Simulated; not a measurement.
## Electronic structure of FH6NOSi2 (SMILES N[SiH2][SiH](O)F) in real space

The calculation's input:

```
crystal:
  periodic: [false, false, false]
  atoms:
    - { symbol: "N", position_ang: [-1.5612, -0.0189, -1.0744] }
    - { symbol: Si, position_ang: [0.0942, -0.0824, -1.071] }
    - { symbol: Si, position_ang: [1.03876, -0.51079, -3.16708] }
    - { symbol: O, position_ang: [0.34845, 0.33015, -4.36065] }
    - { symbol: F, position_ang: [0.90908, -2.05112, -3.55617] }
    - { symbol: H, position_ang: [-2.0012, -0.7518, -0.5843] }
    - { symbol: H, position_ang: [-1.908, -0.0661, -2.042] }
    - { symbol: H, position_ang: [0.51548, 1.24194, -0.57978] }
    - { symbol: H, position_ang: [0.51056, -1.09884, -0.09632] }
    - { symbol: H, position_ang: [2.51351, -0.1516, -3.21188] }
    - { symbol: H, position_ang: [-0.46806, -0.13961, -4.79513] }
basis:
  gaussian: { orbitals: def2-SVP }
hamiltonian:
  xc: cam_b3lyp
  dispersion: d4
relax:
  f_tol: 0.015
  max_steps: 40
output:
  orbitals: {}
```

Launched as:

```sh
dft run input.yaml --threads 2 --pin off --max-ram 3072MiB --backend cpu --events-out ev --progress --plain --runs-dir out
```

The fields are those of the relaxed geometry.

Computed with RKS CAM-B3LYP-D4/def2-SVP.

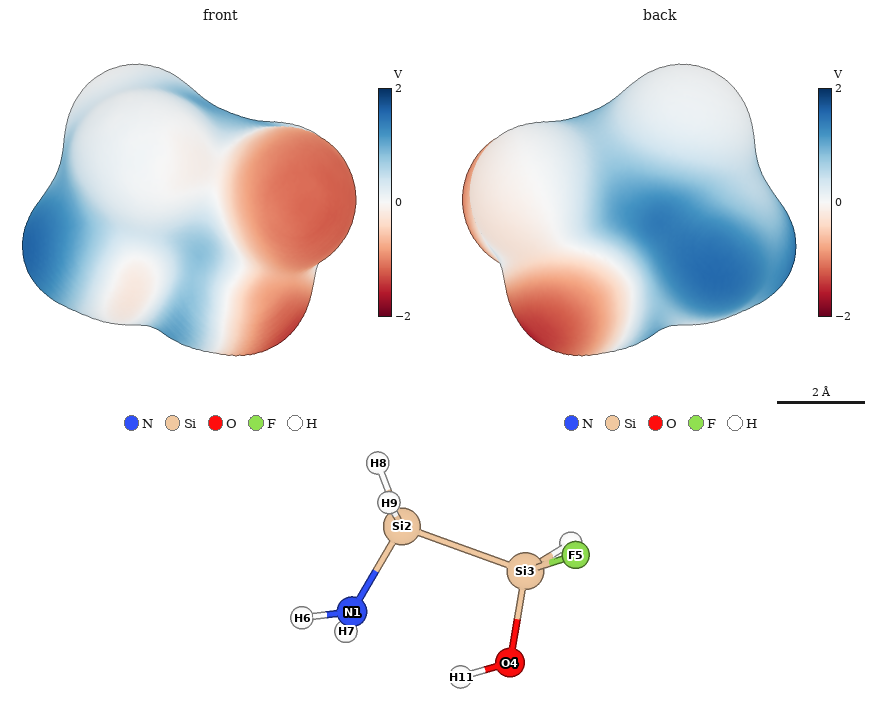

Figure 1. The molecular electrostatic potential painted on the density surface at 0.001 e/bohr³, seen from the front and from behind; red is negative and blue positive. The bare structure is drawn below in the same view.

Question: Which sites attract a positive test charge, and which a negative one?

Answer: A positive charge is drawn to the negative regions and a negative charge to the positive ones. The most negative region (about −1.4 V) lies over O4, the most positive (about +1.5 V) over H6 and H7. O4 is a likely acceptor of a hydrogen bond.

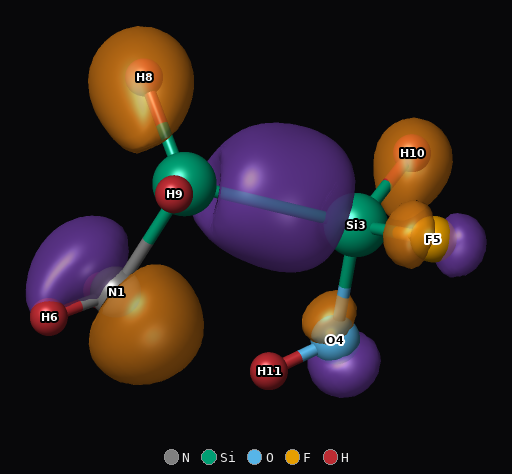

Figure 2. The HOMO at ±0.15 Å⁻³ᐟ² (orange and purple are the two phases), seen at a tilt.

Question: Describe this orbital and give its energy.

Answer: Its weight (Hirshfeld) is mainly on N1 (about 25 %), Si2 (about 25 %), Si3 (about 20 %) and H8 (about 10 %). Its energy is −8.85 eV.

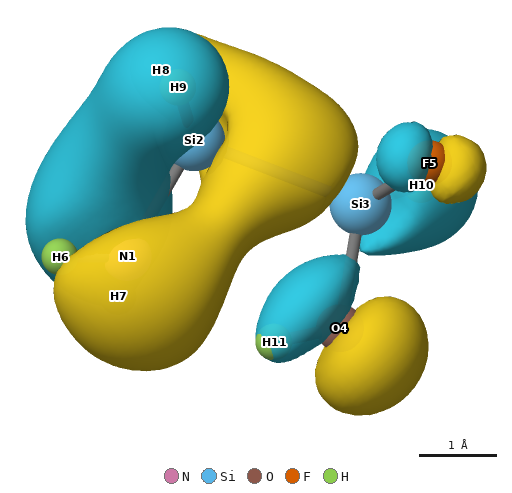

Figure 3. The HOMO−1 at ±0.08 Å⁻³ᐟ² (yellow and cyan are the two phases), seen across its widest extent.

Question: Describe this orbital and give its energy.

Answer: It lies mainly on N1 (about 40 %), Si2 (about 20 %), O4 (about 15 %) and Si3 (about 10 %). Its energy is −9.74 eV.

The CAM-B3LYP-D4/def2-SVP relaxation behind this (11 atoms in its input) took 54 s of wall time on 2 threads of Intel Xeon Platinum 8488C (Sapphire Rapids), with a peak memory of 0.31 GiB. The host was shared, and the program was a development build.
